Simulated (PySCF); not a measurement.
# Excited-state calculation, with input and output: C₄H₈S

System: C₄H₈S (tetrahydrothiophene), SMILES C1CCSC1.
Method: TDDFT PBE0/6-31G*, vertical, gas phase, core orbitals frozen in the response (PySCF 2.14.0).

The geometry comes from this level: PBE0-D3(BJ)/def2-SVP.

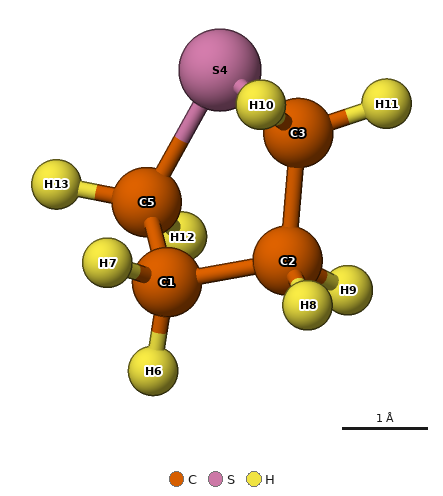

Fig. 1: The input geometry (ball-and-stick view, seen at a tilt; atoms are numbered from 1 in the order of the input). Bond lengths as drawn: C–C 1.52 Å, C–H 1.10 Å and C–S 1.83 Å.

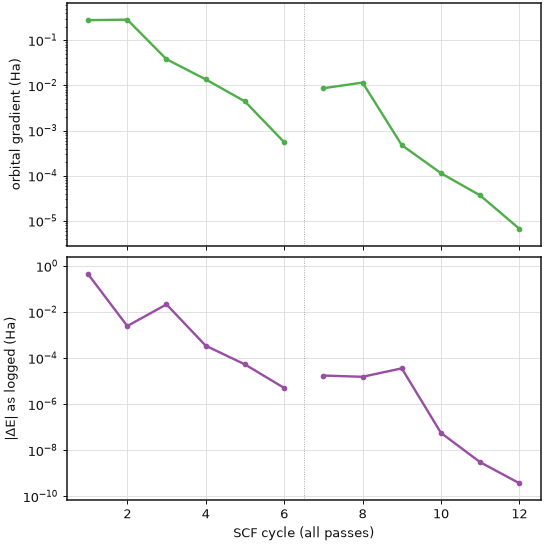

Fig. 2: Convergence of the self-consistent field: orbital gradient and size of the energy change against the SCF cycle. The dotted line marks the change from a coarse to the final integration grid. The first 6 cycles use a coarse grid, the final grid takes over at cycle 7, and the field converges after 12 cycles in all.

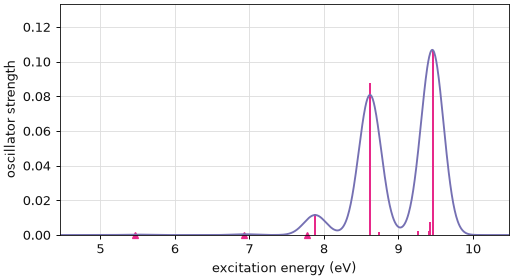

Fig. 3: Computed excitations as sticks (degenerate states added up, dark ones marked on the axis), with a Gaussian envelope of 0.35 eV full width at half maximum, scaled to the tallest. Of the 10 states the lowest lies at 5.47 eV (f = 0.000); the strongest line is at 9.46 eV, or 131 nm (f = 0.107).

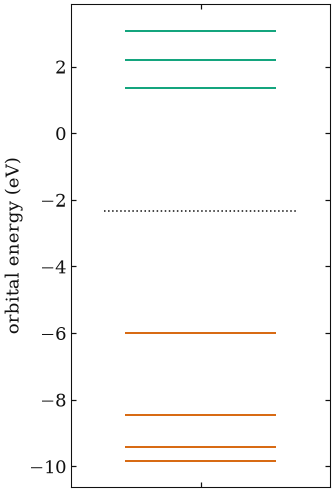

Fig. 4: Orbital energies near the frontier; the dotted line parts filled from empty levels, and levels within 0.02 eV of each other stand side by side. Highest filled −6.00 eV, lowest empty 1.34 eV, 7.34 eV apart.

These pictures come from the run below.

The input
```
{"job": {"kind": "uv", "xc": "PBE0", "basis": "6-31G*"}, "charge": 0, "multiplicity": 1}
C      0.621087    -0.829829    -0.124184
C     -0.874771    -0.567373    -0.005436
C     -1.089704     0.870691    -0.456711
S      0.326853     1.827336     0.203087
C      1.317182     0.330568     0.576233
H      0.915454    -1.796339     0.315279
H      0.909016    -0.848302    -1.188584
H     -1.475723    -1.270539    -0.604091
H     -1.186847    -0.676422     1.046771
H     -1.098519     0.945456    -1.555925
H     -2.026838     1.302610    -0.076942
H      1.344875     0.178955     1.666803
H      2.348568     0.481088     0.225908
```

The first line tells a small driver script what to run in PySCF; the rest is the geometry in Å.

Launched with:
```bash
OMP_NUM_THREADS=1 python <driver script> task.json out
```

The program's output
```
coarse grid: 10928 points
cycle   1  E = -555.1156271222  dE =  4.434e-01  |g| = 2.784e-01  |ddm| = 3.235e+00
cycle   2  E = -555.1180992573  dE = -2.472e-03  |g| = 2.850e-01  |ddm| = 6.950e-01
cycle   3  E = -555.1396299487  dE = -2.153e-02  |g| = 3.795e-02  |ddm| = 3.204e-01
cycle   4  E = -555.1399756332  dE = -3.457e-04  |g| = 1.360e-02  |ddm| = 8.021e-02
cycle   5  E = -555.1400289869  dE = -5.335e-05  |g| = 4.421e-03  |ddm| = 2.508e-02
cycle   6  E = -555.1400340750  dE = -5.088e-06  |g| = 5.542e-04  |ddm| = 4.526e-03
final grid: 99560 points
cycle   7  E = -555.0858308005  dE = -1.751e-05  |g| = 8.652e-03  |ddm| = 2.220e-02
cycle   8  E = -555.0858153190  dE =  1.548e-05  |g| = 1.156e-02  |ddm| = 2.146e-02
cycle   9  E = -555.0858513583  dE = -3.604e-05  |g| = 4.768e-04  |ddm| = 1.292e-02
cycle  10  E = -555.0858514148  dE = -5.654e-08  |g| = 1.141e-04  |ddm| = 6.959e-04
cycle  11  E = -555.0858514178  dE = -3.027e-09  |g| = 3.668e-05  |ddm| = 1.482e-04
cycle  12  E = -555.0858514182  dE = -3.688e-10  |g| = 6.703e-06  |ddm| = 5.567e-05
converged SCF energy = -555.0858514182

Static polarisability (au): isotropic 55.486, principal 46.321 59.815 60.324

Singlet excitations
state   eV       nm        f      main configurations
  1   5.4706    226.6   0.00027   H->L 1.00
  2   6.9310    178.9   0.00050   H->L+1 0.99
  3   7.7776    159.4   0.00045   H->L+2 0.93
  4   7.8846    157.2   0.01234   H->L+3 0.94
  5   8.6169    143.9   0.08776   H-1->L 0.93
  6   8.7399    141.9   0.00167   H->L+4 0.97
  7   9.2681    133.8   0.00248   H-1->L+1 0.93
  8   9.4111    131.7   0.00232   H-2->L 0.66, H->L+5 0.17, H->L+6 0.16
  9   9.4168    131.7   0.00769   H->L+5 0.82, H-2->L 0.14
 10   9.4598    131.1   0.10684   H->L+6 0.76, H-2->L 0.19

Triplet excitations (Tamm-Dancoff, eV): 4.8761 6.0088 6.9958 7.4072
```

Key numbers

- outcome: converged
- total energy: −555.085851 hartree
- HOMO: −6.00 eV
- LUMO: 1.34 eV
- dipole moment: 2.23 D
- mean polarisability: 55.49 a.u.
- lowest singlet excitation: 5.47 eV
- hardware: 1 CPU thread, shared host
- wall time: 14 s
- peak memory: 0.53 GiB

Hardware: one thread of Arm Neoverse N1. The machine was shared with other jobs.
